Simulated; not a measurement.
## Run report: Cu$_{2}$ (charge +1), single-point calculation

Cu$_{2}$, charge +1, multiplicity 2, computed with HF/STO-3G, UHF.

The geometry was optimised with HF/STO-3G.

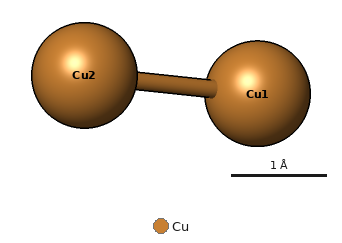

Fig. 1: The structure (ball-and-stick view, seen at a tilt; atoms are numbered from 1 in the order of the input). Sticks mark near contacts. Bond lengths as drawn: Cu–Cu 2.14 Å.

**The input**
```yaml
crystal:
  periodic: [false, false, false]
  atoms:
    - symbol: Cu
      position_ang: [-0.000000, -0.000000, 0.041966]
    - symbol: Cu
      position_ang: [0.000000, 0.000000, 2.177734]
basis:
  gaussian:
    orbitals: STO-3G
total_charge: 1
magnetization:
  spin_polarized: true
  initial_magnetization: 1
hamiltonian:
  xc: hf
```

Machine: 1 thread of Arm Neoverse V2, 24 GiB of memory available, shared host.

Launch command:
```bash
dft run job.yaml --threads 1 --pin off --max-ram 3480MiB --events-out events.jsonl --progress --plain --runs-dir runs
```

**The program's output**
```
Functional definition: HF
  name "HF"
  exchange = exact_x
  correlation = 0
301 factors; integrals over basis functions are off by at most 7.4e-4 eV
mean field evaluation 1: about -88138.3022 eV, gradient 6.4e1 eV
mean field evaluation 2: about -88139.2970 eV, gradient 6.3e1 eV
mean field evaluation 4: about -88170.9803 eV, gradient 6.5e0 eV
mean field evaluation 8: about -88173.3434 eV, gradient 3.9e0 eV
mean field evaluation 16: about -88183.2249 eV, gradient 7.4e0 eV
mean field evaluation 32: about -88185.9722 eV, gradient 2.7e-1 eV
mean field evaluation 64: about -88185.9814 eV, gradient 1.2e-2 eV
mean field evaluation 96: about -88185.9815 eV, gradient 1.4e-5 eV
mean field evaluation 128: about -88114.4186 eV, gradient 1.9e1 eV
mean field evaluation 160: about -88181.7530 eV, gradient 2.2e-1 eV
mean field evaluation 192: about -88185.9748 eV, gradient 4.1e-2 eV
mean field evaluation 224: about -88185.9814 eV, gradient 6.7e-4 eV
mean field evaluation 256: about -88181.2348 eV, gradient 1.4e0 eV
mean field evaluation 288: about -88186.2091 eV, gradient 5.2e-2 eV
mean field evaluation 320: about -88186.2103 eV, gradient 3.1e-3 eV
mean field evaluation 352: about -88186.2102 eV, gradient 1.1e-4 eV
mean field evaluation 384: about -88186.2072 eV, gradient 1.7e-1 eV
mean field evaluation 416: about -88178.9229 eV, gradient 7.4e-1 eV
mean field evaluation 448: about -88184.3980 eV, gradient 4.7e-4 eV
mean field evaluation 480: about -88180.8310 eV, gradient 3.6e-1 eV
mean field evaluation 512: about -88177.6615 eV, gradient 1.5e1 eV
mean field evaluation 544: about -88185.8729 eV, gradient 2.2e-1 eV
mean field evaluation 576: about -88185.9265 eV, gradient 2.8e-1 eV
mean field evaluation 608: about -88185.9331 eV, gradient 1.3e-2 eV
mean field evaluation 640: about -88186.0350 eV, gradient 8.0e-1 eV
mean field evaluation 672: about -88186.2103 eV, gradient 5.2e-5 eV
mean field evaluation 704: about -88182.5219 eV, gradient 3.8e-1 eV
mean field evaluation 736: about -88180.1770 eV, gradient 2.0e1 eV
mean field evaluation 768: about -88172.6117 eV, gradient 5.5e0 eV
mean field evaluation 800: about -88186.2095 eV, gradient 7.1e-2 eV
mean field evaluation 832: about -88186.2002 eV, gradient 1.2e-1 eV
mean field evaluation 864: about -88186.1652 eV, gradient 2.4e-1 eV
mean field evaluation 896: about -88186.2101 eV, gradient 2.8e-3 eV
mean field evaluation 928: about -88186.1752 eV, gradient 9.7e-2 eV
mean field evaluation 960: about -88186.1882 eV, gradient 1.5e-1 eV
mean field evaluation 992: about -88186.2073 eV, gradient 5.0e-2 eV
mean field evaluation 1024: about -88185.2198 eV, gradient 2.2e0 eV
mean field evaluation 1056: about -88186.2087 eV, gradient 1.4e-1 eV
mean field evaluation 1088: about -88151.4142 eV, gradient 5.6e1 eV
mean field evaluation 1120: about -88174.5633 eV, gradient 8.3e0 eV
mean field evaluation 1152: about -88167.0527 eV, gradient 9.5e0 eV
mean field evaluation 1184: about -88169.0466 eV, gradient 3.6e-4 eV
mean field evaluation 1216: about -88184.3876 eV, gradient 1.3e-1 eV
mean field evaluation 1248: about -88160.3250 eV, gradient 1.5e1 eV
mean field evaluation 1280: about -88176.7274 eV, gradient 2.4e1 eV
mean field -88186.21028123 eV, -3240.7834530751 hartree, gradient 5.8e-6 eV, S^2 3.557290; 26 other end points of the search recorded, 0 dependent functions left out
reference -88186.21028123 eV, -3240.7834530751 hartree; 29, 28 occupied and 7, 8 virtual orbitals, 301 factors
Total energy: -88186.21028123 eV, -3240.7834530751 hartree
```

**Results in brief**

| quantity | value |
| --- | --- |
| outcome | converged |
| total energy | −3240.783453 hartree |
| basis functions | 36 |
| ⟨S²⟩ | 3.557 |
| SCF solution under orbital rotations | stable |
| wall time | 29 s |
| peak memory | 0.099 GiB |

**Notes**

⟨S²⟩ is 3.56 against 0.75 for a pure state: the solution is spin-contaminated.
